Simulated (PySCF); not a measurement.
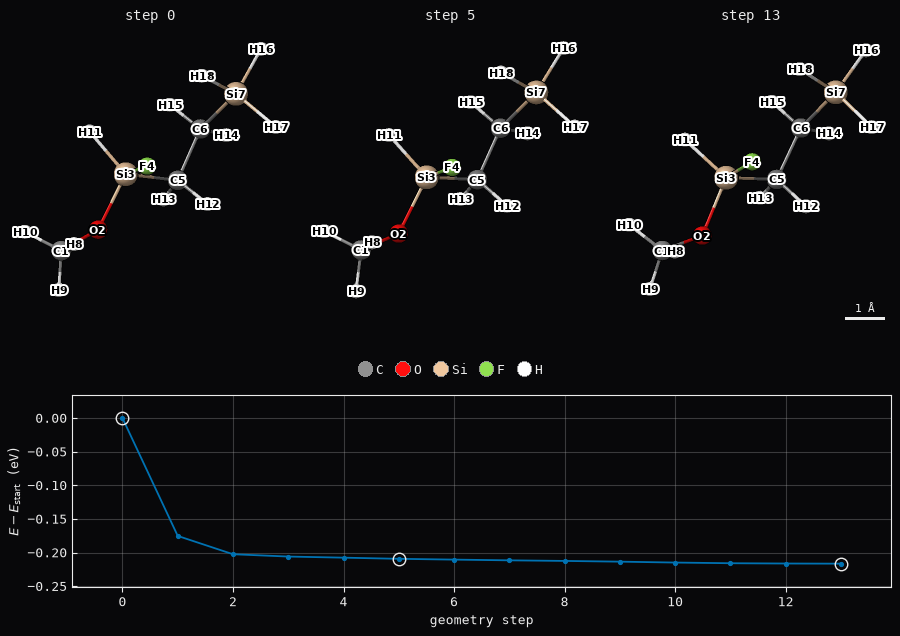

Frames of a relaxation of C3H11FOSi2, marked on the history of the run. The picture is a ball-and-stick view, seen from a free direction.

The start comes from GFN2-xTB. Its atoms were then displaced at random by about 0.01 Å.

Theory: PBE0-D3(BJ)/def2-SVP geometry optimisation, gas phase (PySCF). 

**Describe the path.**

The atom that moves furthest after the best rigid fit is H11 (0.28 Å). Largest moves by element: H 0.28 Å, O 0.22 Å, F 0.21 Å, Si 0.10 Å, C 0.07 Å. Near-neighbour distances that change, for instance: C1–H9 1.053 → 1.100 Å, C5–H13 1.071 → 1.104 Å, Si7–H18 1.460 → 1.493 Å, C5–H12 1.080 → 1.105 Å. Bond angles that change, for instance: F4–Si3–C5 113.0° → 108.5°, C1–O2–Si3 130.1° → 126.0°, H9–C1–H10 111.8° → 108.0°. Among other motions, groups turn about C1–O2 by about 25°. After 13 geometry steps the energy has fallen by 0.217 eV. From step 0 to 5: F4 moves most (0.14 Å), energy −0.209 eV. From step 5 to 13: H10 moves most (0.26 Å), energy −0.007 eV.

Run time: the PBE0-D3(BJ)/def2-SVP geometry optimisation behind this (18 atoms in its input) took 4.8 min of wall time on one thread of Arm Neoverse N1, with a peak memory of 0.64 GiB. The host was shared with other jobs.
